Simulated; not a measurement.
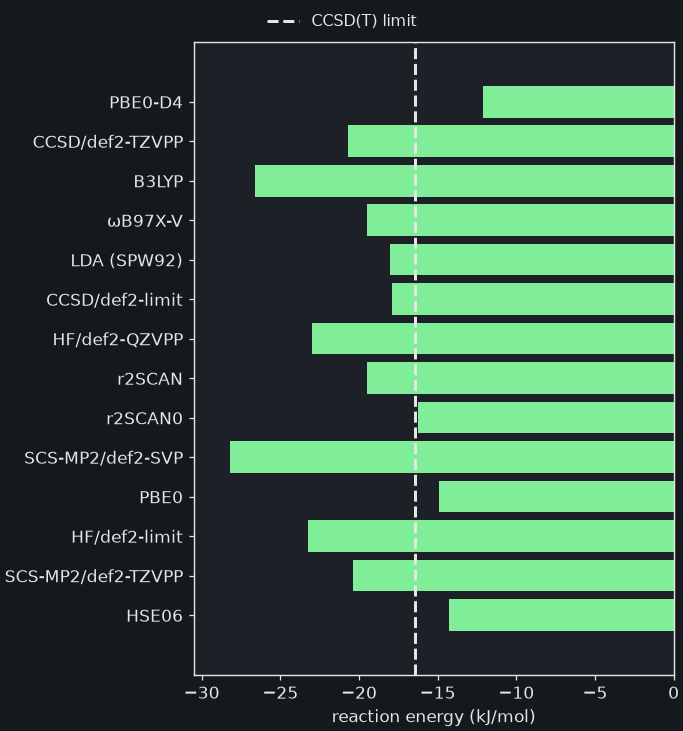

Electronic reaction energy of C₂H₇AlClN (C[NH][Al]([CH3])[Cl]) + HF (F) → C₂H₇AlFN (C[NH][Al]([CH3])[F]) + HCl (Cl) (SMILES in brackets) at several levels (functionals in def2-TZVPP unless a basis is named), isolated molecules at PBE0-D4 triple-zeta geometries, minima by their frequencies, no zero-point or thermal terms. The line is frozen-core CCSD(T) at the basis limit (MP2 extrapolated from triple and quadruple zeta, plus CCSD(T) less MP2 in a smaller set). No dispersion term is added to B3LYP, r2SCAN, r2SCAN0, PBE0 and HSE06. The distance of CCSD/def2-TZVPP, SCS-MP2/def2-SVP and SCS-MP2/def2-TZVPP to the limit includes basis error.

Q: What range do the values span, the line included?

A: From −28.2 kJ/mol (SCS-MP2/def2-SVP) to −12.1 kJ/mol (PBE0-D4).

Q: Give the values.

A:
| level | kJ/mol | less CCSD(T) limit |
| --- | --- | --- |
| PBE0-D4 | −12.1 | 4.3 |
| CCSD/def2-TZVPP | −20.7 | −4.3 |
| B3LYP | −26.6 | −10.2 |
| ωB97X-V | −19.5 | −3.1 |
| LDA (SPW92) | −18.0 | −1.6 |
| CCSD/def2-limit | −17.9 | −1.5 |
| HF/def2-QZVPP | −23.0 | −6.5 |
| r2SCAN | −19.5 | −3.1 |
| r2SCAN0 | −16.3 | 0.2 |
| SCS-MP2/def2-SVP | −28.2 | −11.8 |
| PBE0 | −14.9 | 1.5 |
| HF/def2-limit | −23.3 | −6.8 |
| SCS-MP2/def2-TZVPP | −20.4 | −3.9 |
| HSE06 | −14.3 | 2.2 |
| CCSD(T) limit | −16.4 | 0.0 |

Known limits of this run: one conformer of each flexible molecule.
